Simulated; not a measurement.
SbS: single-point calculation

System: SbS (4 atoms in the cell).
Method: DFT PBE, scalar-relativistic, plane waves, PAW, no spin polarisation.

The structure was made by swapping elements on the sites of another compound; it need not be a known phase. It belongs to a series of runs on one base structure; here: PdO type (P4_2/mmc, No. 131).

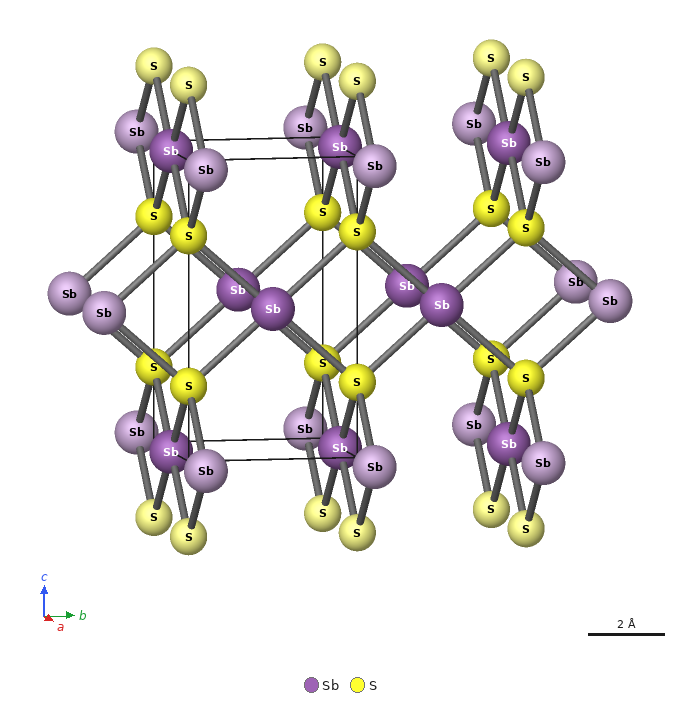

**Figure 1.** The input geometry (ball-and-stick view of the cell of the calculation, repeated 1 × 2 × 1, seen slightly off an axis; neighbours outside the cell are drawn fainter). Near neighbours in the crystal (not all of them lie inside the picture): Sb has 4 S at 3.04 Å; S has 4 Sb at 3.04 Å.

## Input
```yaml
crystal:
  lattice:
    - [4.5610036843, 0.0, 0.0]
    - [0.0, 4.5610036843, 0.0]
    - [0.0, 0.0, 8.0195131006]
  atoms:
    - { symbol: Sb, position: [0.5, 0.0, 0.0] }
    - { symbol: Sb, position: [0.0, 0.5, 0.5] }
    - { symbol: S, position: [0.0, 0.0, 0.25] }
    - { symbol: S, position: [0.0, 0.0, 0.75] }
basis:
  ecutwfc: 420
kpoints:
  mp_grid: { grid: [4, 4, 2] }
hamiltonian:
  xc: pbe
scf:
  occupations: { method: gaussian, width: 0.1 }
  lower_state_search: "off"
output:
  forces: true
  stress: true
  eigenvalues: true
```

Hardware: 1 thread of Intel Xeon (Granite Rapids), 128 GiB of memory available, shared host.

Command:
```bash
dft run input.yaml --threads 1 --pin off --max-ram 2560MiB --backend cpu --events-out ev --progress --plain --runs-dir out
```

## Log
```
Engine: dft, x86_64-unknown-linux-gnu
Pseudopotentials: kind: paw
Pseudopotential: Sb, paw, valence charge 15, recommended cutoff 420 eV (normal), Sb.paw
Pseudopotential: S, paw, valence charge 6, recommended cutoff 420 eV (normal), S.paw
Functional definition: PBE
  parameter kappa = 0.804
  parameter beta = 0.06672455060314922
  exchange = pbe_x(kappa = kappa, mu = beta*pi^2/3)
  correlation = pbe_c(beta = beta)
Crystal: 4 atoms, lattice volume = 166.828 Å³
Basis set: ecut = 420 eV, 3283 PW (Γ), exchange–correlation on 64×64×108 points (8 copies of the dense FFT grid, shifted against one another)
Bands: 26, of which v1, the nominal top of the filled ones, is band 21 counted from 1 (20 counted from 0)
Symmetry: 16 space group operations
Space group: P42/mmc (ITA 131), of the structure as read, at distance tolerance 5.5e-5 Å
k-points: 12 of 32
Non-local potential: Sb, projectors of the file, l = 0: 2, l = 1: 2, l = 2: 2, l = 3: 2
Non-local potential: S, projectors of the file, l = 0: 2, l = 1: 2, l = 2: 2
PAW form: soft (Blöchl's): semilocal exchange-correlation on the pseudo side does not see the compensation charge
PAW one-centre angular grid: Sb, 590 points (default); XC on 64 Gauss nodes
PAW one-centre angular grid: S, 110 points (default); XC on 64 Gauss nodes
Initial density: superposition of atomic densities (neutral atoms: chi_scale 0, normalization atom), corrected by the library's trained network
Initial wavefunctions: pseudopotential atomic-orbital guess
Functional: x = pbe(κ = 0.804, μ = 0.2195149727645171), c = pbe(β = 0.06672455060314922)
SCF iter   1: F=—  HF=-14771.271045 eV  |F-HF|=—  |Δ(HF+E_count)|=         —  Δρ=2.02e-3  dr2=9.36e-3  ethr=1.77e-3  ⟨swp⟩=6.6  Hψ=1383  notcnv=0
preconditioner: auto → LDOS  [metal: Δε(μ)=0.113 eV  Ē_g=6.687 eV  σ=0.100 eV  W_gap=0.49  n_scr=36 (ndim 8)  ℏωp=13.5 eV  f_vac=0.133  D(μ)=2.90/eV (n_scr^D=16)  β→1.0]
SCF iter   2: F=—  HF=-14771.273096 eV  |F-HF|=—  |Δ(HF+E_count)|=   2.05e-3  Δρ=1.58e-3  dr2=9.33e-3  ethr=2.23e-5  ⟨swp⟩=2.1  Hψ=555  notcnv=0
SCF iter   3: F=—  HF=-14771.271273 eV  |F-HF|=—  |Δ(HF+E_count)|=   1.82e-3  Δρ=2.87e-4  dr2=2.24e-4  ethr=2.22e-5  ⟨swp⟩=2.0  Hψ=368  notcnv=0
SCF iter   4: F=—  HF=-14771.271445 eV  |F-HF|=—  |Δ(HF+E_count)|=   1.72e-4  Δρ=6.10e-5  dr2=7.34e-6  ethr=5.34e-7  ⟨swp⟩=2.0  Hψ=422  notcnv=0
SCF iter   5: F=—  HF=-14771.271600 eV  |F-HF|=—  |Δ(HF+E_count)|=   1.55e-4  Δρ=8.14e-6  dr2=1.18e-7  ethr=1.75e-8  ⟨swp⟩=2.0  Hψ=435  notcnv=0
SCF iter   6: F=-14771.271600 eV  HF=-14771.271600 eV  |F-HF|=6.21e-9  |Δ(HF+E_count)|=   1.85e-7  Δρ=3.25e-6  dr2=1.36e-8  ethr=2.38e-10  ⟨swp⟩=7.6  Hψ=1340  notcnv=0
SCF 1 converged in 6 iterations: F = -14771.271600 eV  dr2 = 1.36e-8
  greatest PAW one-centre occupation: 0.996 electrons in one spin orbital (limit 2), on the Sb atom at site 1 (counted from 0), in its partial waves of l = 2
SCF converged after 6 iterations
Free energy (F): -14771.271600 eV
Harris-Foulkes:  -14771.271600 eV  (|F-HF|=6.21e-9)
Internal energy: -14771.257318 eV  (E = F + TS)
E sigma→0 (E₀):  -14771.264459 eV
Entropy (-TS):   -0.014282 eV (-3.570 meV/atom)
Fermi energy:    2.840876 eV
--- Per-component energies (eV) ---
  E_band       = -577.710538
  E_kinetic    = 608.065044
  E_local      = -4500.180736  (includes V_loc(G=0)·N_el)
  E_nonlocal   = 777.202206
  E_hartree    = 1941.015374
  E_xc         = -461.701745
  E_vxc        = -354.288198  (∫ρ·V_xc dr)
  E_paw        = -10346.363978  (= ΣΔE_a)
  E_vpaw       = -990.548205  (= ΣTr[D̂ρ^β])
  E_aug_tail   = 0.000000  (compensation charges beyond the density's cutoff)
  E_ewald      = -2789.293484
  E_smearing   = -0.014282  (= −TS)
  E_closure    = 0.000000  (closes the sum)
  Σ components = -14771.271600   (vs F -14771.271600, Δ=0.00e0)
--- Forces (eV/Å), atoms counted from 1 ---
  atom   1  Sb     0.00000000     0.00000000     0.00000000
  atom   2  Sb     0.00000000    -0.00000000     0.00000000
  atom   3  S      0.00000000     0.00000000     0.00000000
  atom   4  S      0.00000000     0.00000000     0.00000000
  max |Σ_I F_I| component: 4.69e-29 eV/Å
--- Stress (GPa, compression-positive) ---
       -7.900938       0.000000       0.000000
        0.000000      -7.900938       0.000000
        0.000000       0.000000      -9.064930
  P = ⅓ Tr σ = -8.2889 GPa (-82.889 kbar)
--- Band table (eV; the first three rows and the last of 12) ---
  k-point 0: bands = ["-26.6589", "-26.6588", "-26.6441", "-26.6441", "-26.5483", "-26.5483", "-26.5427", "-26.5425", "-26.5046", "-26.5043", "-9.4648", "-8.8291", "-6.0851", "-4.6954", "0.1956", "0.1956", "0.5348", "1.3790", "1.3790", "1.5609", "2.9779", "3.2859", "3.2859", "4.5672", "5.3042", "5.3042"]
  k-point 1: bands = ["-26.6588", "-26.6588", "-26.6441", "-26.6441", "-26.5483", "-26.5483", "-26.5426", "-26.5426", "-26.5045", "-26.5045", "-9.1930", "-9.1930", "-5.3722", "-5.3722", "0.3447", "0.3447", "0.9709", "0.9709", "1.0242", "1.0242", "3.7617", "3.7617", "3.8913", "3.8913", "4.8641", "4.8641"]
  k-point 2: bands = ["-26.6588", "-26.6582", "-26.6445", "-26.6441", "-26.5485", "-26.5483", "-26.5428", "-26.5427", "-26.5041", "-26.5037", "-9.3437", "-8.7747", "-5.9946", "-4.9945", "-0.0865", "0.1136", "0.2925", "0.9576", "1.3025", "1.4188", "3.1113", "3.3968", "3.7398", "4.9917", "5.0305", "5.0809"]
  k-point 11: bands = ["-26.6575", "-26.6575", "-26.6449", "-26.6449", "-26.5486", "-26.5486", "-26.5433", "-26.5433", "-26.5023", "-26.5023", "-8.7793", "-8.7793", "-5.7285", "-5.7285", "-0.3359", "-0.3359", "-0.2189", "-0.2189", "1.8695", "1.8695", "1.9377", "1.9377", "5.1843", "5.1843", "5.5593", "5.5593"]
```

## Results in brief

| quantity | value |
| --- | --- |
| outcome | converged |
| space group (tolerance 0.01 Å) | P4₂/mmc (131) |
| electrons treated | 42 |
| free energy | −14771.2716 eV |
| Fermi energy | 2.841 eV |
| gap on the k-point mesh | none (metallic) |
| pressure | −8.29 GPa |
| largest force (length of the vector) | under 0.001 eV/Å |
| wall time | 1.4 s |
| peak memory | 0.43 GiB |

## Remarks

The cell is under a tension of 8.3 GPa at this level, so it is not at its equilibrium volume.
